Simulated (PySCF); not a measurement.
## Run report: C2H8Si2, geometry relaxation

C2H8Si2, computed with PBE0-D3(BJ)/def2-SVPD geometry optimisation, gas phase (PySCF 2.14.0).

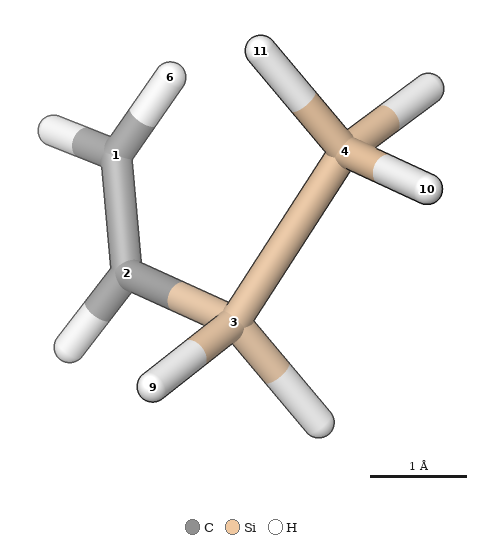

Fig. 1: The structure as given in the input (stick view, seen at a tilt; atoms are numbered from 1 in the order of the input). Bond lengths as drawn: C–C 1.32 Å, C–H 1.08 Å, C–Si 1.89 Å, H–Si 1.47 Å and Si–Si 2.31 Å.

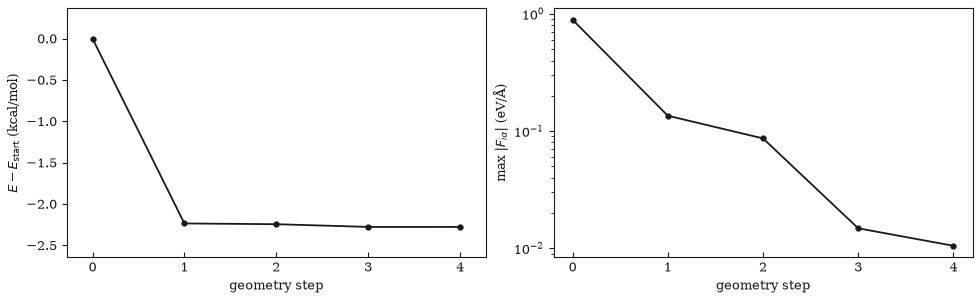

Fig. 2: Progress of the relaxation, step by step (steps are counted from 0).

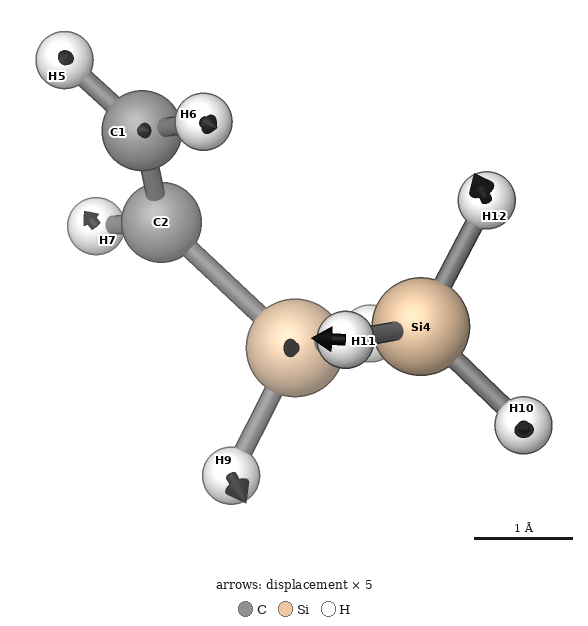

Fig. 3: The starting structure with the displacements as black arrows, magnified 5 times (ball-and-stick view, seen at a tilt). The two geometries are laid on each other by the best rigid fit. The largest move after the best rigid fit is that of H8, 0.077 Å. By element the largest moves are H 0.077 Å, Si 0.037 Å, C 0.026 Å. Distances before and after: Si3–Si4 2.308 → 2.347 Å, Si4–H10 1.465 → 1.494 Å, Si3–H8 1.473 → 1.498 Å, C1–C2 1.323 → 1.338 Å. Among the angles that change: C2–Si3–H8 106.3° → 109.9°, Si4–Si3–H8 113.1° → 109.6°, H10–Si4–H11 106.2° → 108.6°. Over 4 geometry steps the energy falls by 2.28 kcal/mol. Largest force component: 0.89 eV/Å at the start, 0.011 eV/Å at the end. (Atoms are counted from 1 in the order of the input.)

The input and output of the run follow.

### Input file
```
{"job": {"xc": "PBE0", "basis": "def2-SVPD", "d3": "d3bj", "grid": 2, "kind": "geom"}, "charge": 0, "multiplicity": 1}
C      1.774677     0.306512     0.836536
C      1.382113    -0.740536     0.129142
Si    -0.338164    -0.949758    -0.617527
Si    -1.693488     0.869602    -0.193411
H      2.767961     0.394009     1.252350
H      1.113081     1.136428     1.036160
H      2.094895    -1.540768    -0.036741
H     -0.873999    -2.209465    -0.073332
H     -0.138676    -1.200569    -2.055260
H     -3.022560     0.712424    -0.790283
H     -1.151580     2.124021    -0.726072
H     -1.914258     1.098100     1.238439
```

The first line tells a small driver script what to run in PySCF; the rest is the geometry in Å.

Launched with:
```bash
OMP_NUM_THREADS=1 python <driver script> task.json out
```

### Output
```
step   0  E = -659.39689590  max force = 0.017330
step   1  E = -659.40045837  max force = 0.002628
step   2  E = -659.40047279  max force = 0.001684
step   3  E = -659.40052525  max force = 0.000289
step   4  E = -659.40052583  max force = 0.000205
optimisation converged
```

### Trajectory as extended XYZ (Å, eV, eV/Å), 5 frames, from step=0 to step=4
```
12
Properties=species:S:1:pos:R:3:forces:R:3 step=0 energy=-17943.10347
C     1.7747    0.3065    0.8365    0.0922   0.3447   0.2181
C     1.3821   -0.7405    0.1291   -0.6750  -0.2577  -0.3961
Si   -0.3382   -0.9498   -0.6175    0.8911  -0.1647   0.2490
Si   -1.6935    0.8696   -0.1934   -0.1513   0.1161   0.0071
H     2.7680    0.3940    1.2524    0.4660  -0.0062   0.1689
H     1.1131    1.1364    1.0362   -0.3201   0.4299   0.1122
H     2.0949   -1.5408   -0.0367    0.2805  -0.3531  -0.0818
H    -0.8740   -2.2095   -0.0733   -0.3729  -0.3145   0.1965
H    -0.1387   -1.2006   -2.0553   -0.1058   0.0497  -0.5122
H    -3.0226    0.7124   -0.7903   -0.4868  -0.1954  -0.2913
H    -1.1516    2.1240   -0.7261    0.3568   0.3990  -0.2646
H    -1.9143    1.0981    1.2384    0.0254  -0.0479   0.5943
12
Properties=species:S:1:pos:R:3:forces:R:3 step=1 energy=-17943.20041
C     1.7593    0.3431    0.8470   -0.0214   0.0302   0.0072
C     1.3835   -0.7258    0.1365    0.0768  -0.1352  -0.0404
Si   -0.3109   -0.9783   -0.6243   -0.1044   0.0317  -0.0215
Si   -1.7111    0.8578   -0.2029    0.0563  -0.0110   0.0144
H     2.7653    0.4330    1.2682   -0.0239  -0.0001  -0.0092
H     1.0813    1.1800    1.0427    0.0020  -0.0081  -0.0041
H     2.1248   -1.5233   -0.0147   -0.0219   0.0529   0.0207
H    -0.9474   -2.2201   -0.0745    0.0441   0.0139  -0.0054
H    -0.1895   -1.1771   -2.1059    0.0283  -0.0043   0.0358
H    -3.0503    0.6449   -0.8305    0.0048   0.0023   0.0037
H    -1.1064    2.1051   -0.7671   -0.0285   0.0050   0.0173
H    -1.8929    1.0409    1.2711   -0.0123   0.0229  -0.0186
12
Properties=species:S:1:pos:R:3:forces:R:3 step=2 energy=-17943.20081
C     1.7298    0.3406    0.8345    0.0866  -0.0108   0.0240
C     1.3920   -0.7449    0.1299   -0.0782   0.0148  -0.0196
Si   -0.3065   -0.9832   -0.6254   -0.0331  -0.0465  -0.0371
Si   -1.6903    0.8630   -0.1923    0.0272  -0.0079   0.0058
H     2.7258    0.4629    1.2694    0.0068   0.0072   0.0066
H     1.0266    1.1605    1.0107    0.0110  -0.0012   0.0039
H     2.1426   -1.5330   -0.0123    0.0040   0.0438   0.0263
H    -0.9402   -2.2243   -0.0754   -0.0050  -0.0055  -0.0038
H    -0.1833   -1.1814   -2.1051   -0.0045  -0.0025  -0.0058
H    -3.0326    0.6592   -0.8154   -0.0005  -0.0054  -0.0022
H    -1.0873    2.1115   -0.7535   -0.0090   0.0055   0.0038
H    -1.8708    1.0492    1.2808   -0.0053   0.0086  -0.0018
12
Properties=species:S:1:pos:R:3:forces:R:3 step=3 energy=-17943.20223
C     1.7466    0.3396    0.8402   -0.0072   0.0054  -0.0018
C     1.3865   -0.7370    0.1324   -0.0071   0.0008  -0.0014
Si   -0.3111   -0.9813   -0.6263   -0.0072   0.0067   0.0009
Si   -1.7002    0.8616   -0.1967    0.0148  -0.0042   0.0036
H     2.7474    0.4454    1.2683    0.0043  -0.0062  -0.0016
H     1.0575    1.1691    1.0263   -0.0023   0.0057   0.0026
H     2.1336   -1.5270   -0.0117    0.0108  -0.0073   0.0017
H    -0.9408   -2.2242   -0.0765   -0.0008  -0.0038   0.0009
H    -0.1839   -1.1810   -2.1053    0.0016   0.0007  -0.0040
H    -3.0403    0.6510   -0.8223   -0.0037  -0.0035  -0.0025
H    -1.1035    2.1129   -0.7577   -0.0019   0.0032  -0.0002
H    -1.8861    1.0509    1.2752   -0.0014   0.0025   0.0019
12
Properties=species:S:1:pos:R:3:forces:R:3 step=4 energy=-17943.20225
C     1.7461    0.3400    0.8400    0.0092  -0.0077  -0.0021
C     1.3859   -0.7368    0.1325   -0.0105   0.0000  -0.0033
Si   -0.3115   -0.9811   -0.6267   -0.0018   0.0010   0.0000
Si   -1.6997    0.8617   -0.1963    0.0043  -0.0005   0.0018
H     2.7480    0.4418    1.2667   -0.0014   0.0088   0.0042
H     1.0588    1.1710    1.0271    0.0012  -0.0028  -0.0009
H     2.1336   -1.5269   -0.0107    0.0016   0.0002   0.0020
H    -0.9411   -2.2244   -0.0770   -0.0006  -0.0003  -0.0009
H    -0.1838   -1.1804   -2.1059    0.0000   0.0014  -0.0005
H    -3.0398    0.6498   -0.8221   -0.0006  -0.0013  -0.0002
H    -1.1044    2.1138   -0.7574   -0.0012   0.0005  -0.0001
H    -1.8863    1.0515    1.2756   -0.0001   0.0008   0.0000
```

### Key numbers

```csv
quantity,value
outcome,converged
total energy,−659.400526 hartree
dipole moment,0.77 D
point group,Cs
hardware,"1 CPU thread, shared host"
wall time,39 s
peak memory,0.6 GiB
```

Hardware used: one thread of Arm Neoverse V2. The machine was shared with other jobs.
